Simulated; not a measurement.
# Molecular dynamics of CH$_{8}$O$_{2}$SSi (part 1 of 5)

CH$_{8}$O$_{2}$SSi, computed with RKS PBE0/def2-SVP.

It belongs to a series of runs on one base structure; here: dynamics from the highest image of the converged band. Figures and captions count atoms from 1; the log counts them from 0 in places.

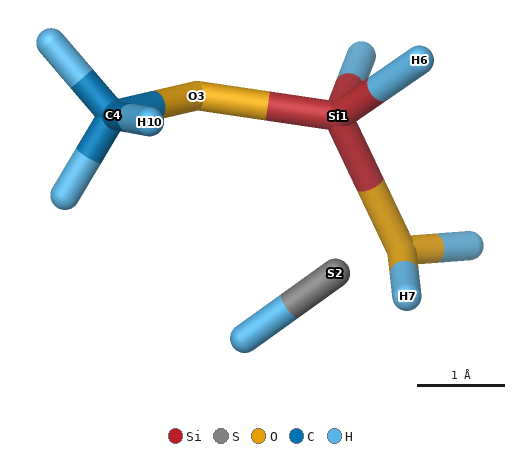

*The starting structure (stick view, seen at a tilt; atoms are numbered from 1 in the order of the input).*

Input file:
```yaml
crystal:
  periodic: [false, false, false]
  atoms:
    - { symbol: Si, position_ang: [-0.220152, 0.968712, 0.411794] }
    - { symbol: S, position_ang: [1.896526, -0.472229, 0.109204] }
    - { symbol: O, position_ang: [-1.265208, -0.279263, 0.145127] }
    - { symbol: C, position_ang: [-1.141, -1.669373, 0.273993] }
    - { symbol: H, position_ang: [-1.211113, 2.084949, 0.247448] }
    - { symbol: H, position_ang: [0.408935, 1.243092, 1.736074] }
    - { symbol: H, position_ang: [1.658255, 1.098448, -0.808769] }
    - { symbol: O, position_ang: [0.791447, 1.705408, -0.977478] }
    - { symbol: H, position_ang: [1.574711, -1.185256, -0.994023] }
    - { symbol: H, position_ang: [-0.310006, -1.962135, 0.935286] }
    - { symbol: H, position_ang: [-2.084454, -2.063288, 0.683323] }
    - { symbol: H, position_ang: [-0.975473, -2.138058, -0.711023] }
    - { symbol: H, position_ang: [0.87743, 2.668993, -1.050855] }
basis:
  gaussian: { orbitals: def2-SVP }
hamiltonian:
  xc: pbe0
md:
  timestep: 0.5
  n_steps: 200
  ensemble: nve
  temperature: 300.0
  initial_velocities: maxwell_boltzmann
  seed: 10564
```

Command:
```bash
dft run input.yaml --threads 2 --pin off --max-ram 3072MiB --backend cpu --events-out ev --progress --plain --runs-dir out
```

What the program printed:
```
Engine: dft, aarch64-unknown-linux-gnu
Functional definition: PBE0
  parameter a = 0.25
  parameter kappa = 0.804
  parameter beta = 0.06672455060314922
  exchange = (1 - a)*pbe_x(kappa = kappa, mu = beta*pi^2/3) + a*exact_x
  correlation = pbe_c(beta = beta)
1228 factors; integrals over basis functions are off by at most 4.2e-4 eV
mean field evaluation 1: about -23946.7259 eV, gradient 5.4e1 eV
mean field evaluation 2: about -23940.7295 eV, gradient 7.9e1 eV
mean field evaluation 4: about -23952.2243 eV, gradient 2.9e0 eV
mean field evaluation 8: about -23952.2595 eV, gradient 5.5e-2 eV
mean field -23952.25951716 eV, -880.2293018311 hartree, gradient 4.1e-5 eV, S^2 0.000000; 0 other end points of the search recorded, 0 dependent functions left out
the calculation of the forces begins
reference -23952.25954452 eV, -880.2293028363 hartree; 30, 30 occupied and 88, 88 virtual orbitals, 1228 factors
md step     0: t =     0.00 fs  T =   300.0 K  F+E_penalty+E_count = -23952.25951716 eV  E_kin = 0.426558 eV  conserved = -23951.83295917 eV  (26 SCF iters)
these checks for a lower state are left out or cut short: starts, cluster_reference, orbital_swaps, neighbouring_geometries, increment
1228 factors; integrals over basis functions are off by at most 4.2e-4 eV
mean field evaluation 16: about -23952.2342 eV, gradient 7.5e-1 eV
mean field -23952.25420141 eV, -880.2291064807 hartree, gradient 7.3e-6 eV, S^2 0.000000; 0 other end points of the search recorded, 0 dependent functions left out
the calculation of the forces begins
reference -23952.25422877 eV, -880.2291074862 hartree; 30, 30 occupied and 88, 88 virtual orbitals, 1228 factors
md step     1: t =     0.50 fs  T =   296.3 K  F+E_penalty+E_count = -23952.25420141 eV  E_kin = 0.421301 eV  conserved = -23951.83290045 eV  (31 SCF iters)
[... from here on the SCF iterations and repeated set-up lines of each step are left out, up to the last step ...]
md step     2: t =     1.00 fs  T =   286.1 K  F+E_penalty+E_count = -23952.23951902 eV  E_kin = 0.406804 eV  conserved = -23951.83271497 eV  (31 SCF iters)
md step     3: t =     1.50 fs  T =   271.4 K  F+E_penalty+E_count = -23952.21842046 eV  E_kin = 0.385960 eV  conserved = -23951.83246065 eV  (31 SCF iters)
md step     4: t =     2.00 fs  T =   255.1 K  F+E_penalty+E_count = -23952.19489816 eV  E_kin = 0.362671 eV  conserved = -23951.83222726 eV  (25 SCF iters)
md step     5: t =     2.50 fs  T =   239.5 K  F+E_penalty+E_count = -23952.17260627 eV  E_kin = 0.340513 eV  conserved = -23951.83209280 eV  (24 SCF iters)
md step     6: t =     3.00 fs  T =   226.2 K  F+E_penalty+E_count = -23952.15366610 eV  E_kin = 0.321582 eV  conserved = -23951.83208417 eV  (24 SCF iters)
md step     7: t =     3.50 fs  T =   215.3 K  F+E_penalty+E_count = -23952.13825014 eV  E_kin = 0.306084 eV  conserved = -23951.83216656 eV  (25 SCF iters)
md step     8: t =     4.00 fs  T =   206.0 K  F+E_penalty+E_count = -23952.12510293 eV  E_kin = 0.292834 eV  conserved = -23951.83226941 eV  (24 SCF iters)
md step     9: t =     4.50 fs  T =   197.1 K  F+E_penalty+E_count = -23952.11261540 eV  E_kin = 0.280287 eV  conserved = -23951.83232820 eV  (24 SCF iters)
md step    10: t =     5.00 fs  T =   188.1 K  F+E_penalty+E_count = -23952.09982410 eV  E_kin = 0.267510 eV  conserved = -23951.83231430 eV  (25 SCF iters)
md step    11: t =     5.50 fs  T =   179.1 K  F+E_penalty+E_count = -23952.08687696 eV  E_kin = 0.254638 eV  conserved = -23951.83223865 eV  (25 SCF iters)
md step    12: t =     6.00 fs  T =   170.7 K  F+E_penalty+E_count = -23952.07488708 eV  E_kin = 0.242749 eV  conserved = -23951.83213789 eV  (24 SCF iters)
md step    13: t =     6.50 fs  T =   164.1 K  F+E_penalty+E_count = -23952.06538799 eV  E_kin = 0.233335 eV  conserved = -23951.83205275 eV  (25 SCF iters)
md step    14: t =     7.00 fs  T =   160.1 K  F+E_penalty+E_count = -23952.05970670 eV  E_kin = 0.227695 eV  conserved = -23951.83201168 eV  (24 SCF iters)
md step    15: t =     7.50 fs  T =   159.3 K  F+E_penalty+E_count = -23952.05850712 eV  E_kin = 0.226483 eV  conserved = -23951.83202461 eV  (24 SCF iters)
md step    16: t =     8.00 fs  T =   161.4 K  F+E_penalty+E_count = -23952.06162797 eV  E_kin = 0.229546 eV  conserved = -23951.83208161 eV  (31 SCF iters)
md step    17: t =     8.50 fs  T =   166.0 K  F+E_penalty+E_count = -23952.06822637 eV  E_kin = 0.236067 eV  conserved = -23951.83215952 eV  (31 SCF iters)
md step    18: t =     9.00 fs  T =   172.2 K  F+E_penalty+E_count = -23952.07713237 eV  E_kin = 0.244900 eV  conserved = -23951.83223266 eV  (29 SCF iters)
md step    19: t =     9.50 fs  T =   179.3 K  F+E_penalty+E_count = -23952.08725070 eV  E_kin = 0.254968 eV  conserved = -23951.83228277 eV  (27 SCF iters)
md step    20: t =    10.00 fs  T =   186.7 K  F+E_penalty+E_count = -23952.09783805 eV  E_kin = 0.265531 eV  conserved = -23951.83230733 eV  (30 SCF iters)
md step    21: t =    10.50 fs  T =   194.3 K  F+E_penalty+E_count = -23952.10854943 eV  E_kin = 0.276233 eV  conserved = -23951.83231600 eV  (30 SCF iters)
md step    22: t =    11.00 fs  T =   201.8 K  F+E_penalty+E_count = -23952.11930187 eV  E_kin = 0.286983 eV  conserved = -23951.83231876 eV  (30 SCF iters)
md step    23: t =    11.50 fs  T =   209.4 K  F+E_penalty+E_count = -23952.13012018 eV  E_kin = 0.297803 eV  conserved = -23951.83231766 eV  (30 SCF iters)
md step    24: t =    12.00 fs  T =   217.2 K  F+E_penalty+E_count = -23952.14109046 eV  E_kin = 0.308780 eV  conserved = -23951.83231040 eV  (30 SCF iters)
md step    25: t =    12.50 fs  T =   225.1 K  F+E_penalty+E_count = -23952.15237078 eV  E_kin = 0.320069 eV  conserved = -23951.83230225 eV  (30 SCF iters)
md step    26: t =    13.00 fs  T =   233.3 K  F+E_penalty+E_count = -23952.16408752 eV  E_kin = 0.331774 eV  conserved = -23951.83231339 eV  (29 SCF iters)
md step    27: t =    13.50 fs  T =   241.7 K  F+E_penalty+E_count = -23952.17604057 eV  E_kin = 0.343675 eV  conserved = -23951.83236513 eV  (30 SCF iters)
md step    28: t =    14.00 fs  T =   249.6 K  F+E_penalty+E_count = -23952.18740103 eV  E_kin = 0.354943 eV  conserved = -23951.83245848 eV  (30 SCF iters)
md step    29: t =    14.50 fs  T =   256.1 K  F+E_penalty+E_count = -23952.19669686 eV  E_kin = 0.364129 eV  conserved = -23951.83256808 eV  (31 SCF iters)
md step    30: t =    15.00 fs  T =   259.9 K  F+E_penalty+E_count = -23952.20219690 eV  E_kin = 0.369543 eV  conserved = -23951.83265424 eV  (31 SCF iters)
md step    31: t =    15.50 fs  T =   260.1 K  F+E_penalty+E_count = -23952.20251329 eV  E_kin = 0.369828 eV  conserved = -23951.83268519 eV  (31 SCF iters)
md step    32: t =    16.00 fs  T =   256.3 K  F+E_penalty+E_count = -23952.19709736 eV  E_kin = 0.364446 eV  conserved = -23951.83265122 eV  (31 SCF iters)
md step    33: t =    16.50 fs  T =   248.9 K  F+E_penalty+E_count = -23952.18641335 eV  E_kin = 0.353851 eV  conserved = -23951.83256188 eV  (31 SCF iters)
md step    34: t =    17.00 fs  T =   238.7 K  F+E_penalty+E_count = -23952.17180025 eV  E_kin = 0.339361 eV  conserved = -23951.83243934 eV  (31 SCF iters)
md step    35: t =    17.50 fs  T =   227.1 K  F+E_penalty+E_count = -23952.15515089 eV  E_kin = 0.322845 eV  conserved = -23951.83230632 eV  (30 SCF iters)
md step    36: t =    18.00 fs  T =   215.5 K  F+E_penalty+E_count = -23952.13855321 eV  E_kin = 0.306370 eV  conserved = -23951.83218317 eV  (31 SCF iters)
md step    37: t =    18.50 fs  T =   205.3 K  F+E_penalty+E_count = -23952.12394594 eV  E_kin = 0.291854 eV  conserved = -23951.83209231 eV  (26 SCF iters)
md step    38: t =    19.00 fs  T =   197.4 K  F+E_penalty+E_count = -23952.11277269 eV  E_kin = 0.280720 eV  conserved = -23951.83205228 eV  (30 SCF iters)
md step    39: t =    19.50 fs  T =   192.4 K  F+E_penalty+E_count = -23952.10567681 eV  E_kin = 0.273603 eV  conserved = -23951.83207423 eV  (30 SCF iters)
md step    40: t =    20.00 fs  T =   190.0 K  F+E_penalty+E_count = -23952.10233345 eV  E_kin = 0.270182 eV  conserved = -23951.83215105 eV  (30 SCF iters)
md step    41: t =    20.50 fs  T =   189.4 K  F+E_penalty+E_count = -23952.10156427 eV  E_kin = 0.269308 eV  conserved = -23951.83225592 eV  (30 SCF iters)
md step    42: t =    21.00 fs  T =   189.5 K  F+E_penalty+E_count = -23952.10176277 eV  E_kin = 0.269412 eV  conserved = -23951.83235048 eV  (30 SCF iters)
md step    43: t =    21.50 fs  T =   189.3 K  F+E_penalty+E_count = -23952.10148942 eV  E_kin = 0.269087 eV  conserved = -23951.83240217 eV  (29 SCF iters)
md step    44: t =    22.00 fs  T =   188.2 K  F+E_penalty+E_count = -23952.09998459 eV  E_kin = 0.267591 eV  conserved = -23951.83239399 eV  (29 SCF iters)
md step    45: t =    22.50 fs  T =   186.4 K  F+E_penalty+E_count = -23952.09741382 eV  E_kin = 0.265080 eV  conserved = -23951.83233423 eV  (30 SCF iters)
md step    46: t =    23.00 fs  T =   184.6 K  F+E_penalty+E_count = -23952.09474963 eV  E_kin = 0.262500 eV  conserved = -23951.83224940 eV  (30 SCF iters)
md step    47: t =    23.50 fs  T =   183.7 K  F+E_penalty+E_count = -23952.09333965 eV  E_kin = 0.261161 eV  conserved = -23951.83217843 eV  (30 SCF iters)
md step    48: t =    24.00 fs  T =   184.4 K  F+E_penalty+E_count = -23952.09429382 eV  E_kin = 0.262136 eV  conserved = -23951.83215743 eV  (30 SCF iters)
md step    49: t =    24.50 fs  T =   186.9 K  F+E_penalty+E_count = -23952.09794783 eV  E_kin = 0.265751 eV  conserved = -23951.83219671 eV  (31 SCF iters)
md step    50: t =    25.00 fs  T =   190.9 K  F+E_penalty+E_count = -23952.10370135 eV  E_kin = 0.271426 eV  conserved = -23951.83227535 eV  (31 SCF iters)
md step    51: t =    25.50 fs  T =   195.5 K  F+E_penalty+E_count = -23952.11033542 eV  E_kin = 0.277984 eV  conserved = -23951.83235186 eV  (31 SCF iters)
md step    52: t =    26.00 fs  T =   199.9 K  F+E_penalty+E_count = -23952.11664057 eV  E_kin = 0.284252 eV  conserved = -23951.83238894 eV  (31 SCF iters)
md step    53: t =    26.50 fs  T =   203.7 K  F+E_penalty+E_count = -23952.12199642 eV  E_kin = 0.289624 eV  conserved = -23951.83237258 eV  (31 SCF iters)
md step    54: t =    27.00 fs  T =   207.0 K  F+E_penalty+E_count = -23952.12659935 eV  E_kin = 0.294282 eV  conserved = -23951.83231749 eV  (31 SCF iters)
md step    55: t =    27.50 fs  T =   210.3 K  F+E_penalty+E_count = -23952.13124561 eV  E_kin = 0.298987 eV  conserved = -23951.83225877 eV  (27 SCF iters)
md step    56: t =    28.00 fs  T =   214.2 K  F+E_penalty+E_count = -23952.13680751 eV  E_kin = 0.304576 eV  conserved = -23951.83223201 eV  (30 SCF iters)
md step    57: t =    28.50 fs  T =   219.0 K  F+E_penalty+E_count = -23952.14369699 eV  E_kin = 0.311444 eV  conserved = -23951.83225293 eV  (30 SCF iters)
md step    58: t =    29.00 fs  T =   224.6 K  F+E_penalty+E_count = -23952.15161753 eV  E_kin = 0.319308 eV  conserved = -23951.83230962 eV  (31 SCF iters)
md step    59: t =    29.50 fs  T =   230.2 K  F+E_penalty+E_count = -23952.15973298 eV  E_kin = 0.327361 eV  conserved = -23951.83237165 eV  (31 SCF iters)
md step    60: t =    30.00 fs  T =   235.4 K  F+E_penalty+E_count = -23952.16710914 eV  E_kin = 0.334695 eV  conserved = -23951.83241449 eV  (31 SCF iters)
md step    61: t =    30.50 fs  T =   239.6 K  F+E_penalty+E_count = -23952.17307499 eV  E_kin = 0.340637 eV  conserved = -23951.83243806 eV  (31 SCF iters)
md step    62: t =    31.00 fs  T =   242.5 K  F+E_penalty+E_count = -23952.17722622 eV  E_kin = 0.344761 eV  conserved = -23951.83246515 eV  (31 SCF iters)
md step    63: t =    31.50 fs  T =   243.8 K  F+E_penalty+E_count = -23952.17911312 eV  E_kin = 0.346600 eV  conserved = -23951.83251309 eV  (30 SCF iters)
md step    64: t =    32.00 fs  T =   242.9 K  F+E_penalty+E_count = -23952.17799150 eV  E_kin = 0.345419 eV  conserved = -23951.83257294 eV  (31 SCF iters)
md step    65: t =    32.50 fs  T =   239.4 K  F+E_penalty+E_count = -23952.17298097 eV  E_kin = 0.340376 eV  conserved = -23951.83260541 eV  (31 SCF iters)
md step    66: t =    33.00 fs  T =   232.8 K  F+E_penalty+E_count = -23952.16364504 eV  E_kin = 0.331076 eV  conserved = -23951.83256934 eV  (31 SCF iters)
md step    67: t =    33.50 fs  T =   223.8 K  F+E_penalty+E_count = -23952.15059632 eV  E_kin = 0.318143 eV  conserved = -23951.83245364 eV  (31 SCF iters)
md step    68: t =    34.00 fs  T =   213.4 K  F+E_penalty+E_count = -23952.13566020 eV  E_kin = 0.303372 eV  conserved = -23951.83228867 eV  (31 SCF iters)
md step    69: t =    34.50 fs  T =   203.5 K  F+E_penalty+E_count = -23952.12141191 eV  E_kin = 0.289280 eV  conserved = -23951.83213196 eV  (30 SCF iters)
md step    70: t =    35.00 fs  T =   195.7 K  F+E_penalty+E_count = -23952.11029880 eV  E_kin = 0.278260 eV  conserved = -23951.83203851 eV  (25 SCF iters)
md step    71: t =    35.50 fs  T =   191.1 K  F+E_penalty+E_count = -23952.10379471 eV  E_kin = 0.271760 eV  conserved = -23951.83203510 eV  (25 SCF iters)
md step    72: t =    36.00 fs  T =   189.8 K  F+E_penalty+E_count = -23952.10196968 eV  E_kin = 0.269855 eV  conserved = -23951.83211467 eV  (25 SCF iters)
md step    73: t =    36.50 fs  T =   190.8 K  F+E_penalty+E_count = -23952.10358034 eV  E_kin = 0.271334 eV  conserved = -23951.83224616 eV  (24 SCF iters)
md step    74: t =    37.00 fs  T =   192.8 K  F+E_penalty+E_count = -23952.10654547 eV  E_kin = 0.274157 eV  conserved = -23951.83238861 eV  (27 SCF iters)
md step    75: t =    37.50 fs  T =   194.2 K  F+E_penalty+E_count = -23952.10860513 eV  E_kin = 0.276107 eV  conserved = -23951.83249789 eV  (28 SCF iters)
md step    76: t =    38.00 fs  T =   193.8 K  F+E_penalty+E_count = -23952.10803279 eV  E_kin = 0.275499 eV  conserved = -23951.83253428 eV  (27 SCF iters)
md step    77: t =    38.50 fs  T =   191.2 K  F+E_penalty+E_count = -23952.10427634 eV  E_kin = 0.271804 eV  conserved = -23951.83247268 eV  (28 SCF iters)
md step    78: t =    39.00 fs  T =   187.1 K  F+E_penalty+E_count = -23952.09832937 eV  E_kin = 0.266008 eV  conserved = -23951.83232168 eV  (28 SCF iters)
md step    79: t =    39.50 fs  T =   183.2 K  F+E_penalty+E_count = -23952.09256297 eV  E_kin = 0.260427 eV  conserved = -23951.83213579 eV  (27 SCF iters)
md step    80: t =    40.00 fs  T =   181.4 K  F+E_penalty+E_count = -23952.08988680 eV  E_kin = 0.257894 eV  conserved = -23951.83199327 eV  (25 SCF iters)
md step    81: t =    40.50 fs  T =   183.3 K  F+E_penalty+E_count = -23952.09252137 eV  E_kin = 0.260560 eV  conserved = -23951.83196095 eV  (23 SCF iters)
md step    82: t =    41.00 fs  T =   189.1 K  F+E_penalty+E_count = -23952.10097637 eV  E_kin = 0.268923 eV  conserved = -23951.83205340 eV  (23 SCF iters)
md step    83: t =    41.50 fs  T =   198.0 K  F+E_penalty+E_count = -23952.11382415 eV  E_kin = 0.281598 eV  conserved = -23951.83222628 eV  (24 SCF iters)
md step    84: t =    42.00 fs  T =   208.2 K  F+E_penalty+E_count = -23952.12837391 eV  E_kin = 0.295969 eV  conserved = -23951.83240456 eV  (27 SCF iters)
md step    85: t =    42.50 fs  T =   217.5 K  F+E_penalty+E_count = -23952.14183027 eV  E_kin = 0.309309 eV  conserved = -23951.83252125 eV  (28 SCF iters)
md step    86: t =    43.00 fs  T =   224.9 K  F+E_penalty+E_count = -23952.15234626 eV  E_kin = 0.319804 eV  conserved = -23951.83254197 eV  (28 SCF iters)
md step    87: t =    43.50 fs  T =   230.1 K  F+E_penalty+E_count = -23952.15957501 eV  E_kin = 0.327103 eV  conserved = -23951.83247179 eV  (31 SCF iters)
md step    88: t =    44.00 fs  T =   233.7 K  F+E_penalty+E_count = -23952.16459698 eV  E_kin = 0.332248 eV  conserved = -23951.83234888 eV  (31 SCF iters)
md step    89: t =    44.50 fs  T =   237.1 K  F+E_penalty+E_count = -23952.16929408 eV  E_kin = 0.337057 eV  conserved = -23951.83223704 eV  (30 SCF iters)
md step    90: t =    45.00 fs  T =   241.3 K  F+E_penalty+E_count = -23952.17535386 eV  E_kin = 0.343153 eV  conserved = -23951.83220107 eV  (31 SCF iters)
md step    91: t =    45.50 fs  T =   246.9 K  F+E_penalty+E_count = -23952.18327210 eV  E_kin = 0.350996 eV  conserved = -23951.83227648 eV  (31 SCF iters)
md step    92: t =    46.00 fs  T =   252.8 K  F+E_penalty+E_count = -23952.19182570 eV  E_kin = 0.359381 eV  conserved = -23951.83244499 eV  (30 SCF iters)
md step    93: t =    46.50 fs  T =   257.2 K  F+E_penalty+E_count = -23952.19838317 eV  E_kin = 0.365750 eV  conserved = -23951.83263364 eV  (31 SCF iters)
md step    94: t =    47.00 fs  T =   258.3 K  F+E_penalty+E_count = -23952.20003933 eV  E_kin = 0.367293 eV  conserved = -23951.83274588 eV  (27 SCF iters)
md step    95: t =    47.50 fs  T =   254.9 K  F+E_penalty+E_count = -23952.19508302 eV  E_kin = 0.362370 eV  conserved = -23951.83271340 eV  (30 SCF iters)
md step    96: t =    48.00 fs  T =   247.2 K  F+E_penalty+E_count = -23952.18402855 eV  E_kin = 0.351491 eV  conserved = -23951.83253764 eV  (30 SCF iters)
md step    97: t =    48.50 fs  T =   237.2 K  F+E_penalty+E_count = -23952.16958917 eV  E_kin = 0.337297 eV  conserved = -23951.83229261 eV  (30 SCF iters)
md step    98: t =    49.00 fs  T =   227.5 K  F+E_penalty+E_count = -23952.15553232 eV  E_kin = 0.323446 eV  conserved = -23951.83208655 eV  (30 SCF iters)
md step    99: t =    49.50 fs  T =   220.2 K  F+E_penalty+E_count = -23952.14503451 eV  E_kin = 0.313037 eV  conserved = -23951.83199729 eV  (24 SCF iters)
md step   100: t =    50.00 fs  T =   216.2 K  F+E_penalty+E_count = -23952.13950295 eV  E_kin = 0.307474 eV  conserved = -23951.83202857 eV  (31 SCF iters)
md step   101: t =    50.50 fs  T =   215.5 K  F+E_penalty+E_count = -23952.13849085 eV  E_kin = 0.306367 eV  conserved = -23951.83212346 eV  (30 SCF iters)
md step   102: t =    51.00 fs  T =   216.8 K  F+E_penalty+E_count = -23952.14053748 eV  E_kin = 0.308325 eV  conserved = -23951.83221297 eV  (31 SCF iters)
md step   103: t =    51.50 fs  T =   219.4 K  F+E_penalty+E_count = -23952.14422294 eV  E_kin = 0.311965 eV  conserved = -23951.83225777 eV  (31 SCF iters)
md step   104: t =    52.00 fs  T =   222.6 K  F+E_penalty+E_count = -23952.14879828 eV  E_kin = 0.316539 eV  conserved = -23951.83225913 eV  (31 SCF iters)
md step   105: t =    52.50 fs  T =   226.4 K  F+E_penalty+E_count = -23952.15419976 eV  E_kin = 0.321956 eV  conserved = -23951.83224404 eV  (31 SCF iters)
md step   106: t =    53.00 fs  T =   231.0 K  F+E_penalty+E_count = -23952.16064673 eV  E_kin = 0.328403 eV  conserved = -23951.83224417 eV  (30 SCF iters)
md step   107: t =    53.50 fs  T =   236.2 K  F+E_penalty+E_count = -23952.16815123 eV  E_kin = 0.335874 eV  conserved = -23951.83227702 eV  (31 SCF iters)
md step   108: t =    54.00 fs  T =   241.9 K  F+E_penalty+E_count = -23952.17622275 eV  E_kin = 0.343881 eV  conserved = -23951.83234135 eV  (30 SCF iters)
md step   109: t =    54.50 fs  T =   247.2 K  F+E_penalty+E_count = -23952.18389465 eV  E_kin = 0.351481 eV  conserved = -23951.83241406 eV  (31 SCF iters)
md step   110: t =    55.00 fs  T =   251.5 K  F+E_penalty+E_count = -23952.19007220 eV  E_kin = 0.357611 eV  conserved = -23951.83246156 eV  (30 SCF iters)
```

The PBE0/def2-SVP dynamics run behind this (13 atoms in its input) needed 12 min on 2 threads of Arm Neoverse V1, with a peak memory of 0.28 GiB. The host was shared, so the time is rough. The program was a development build.
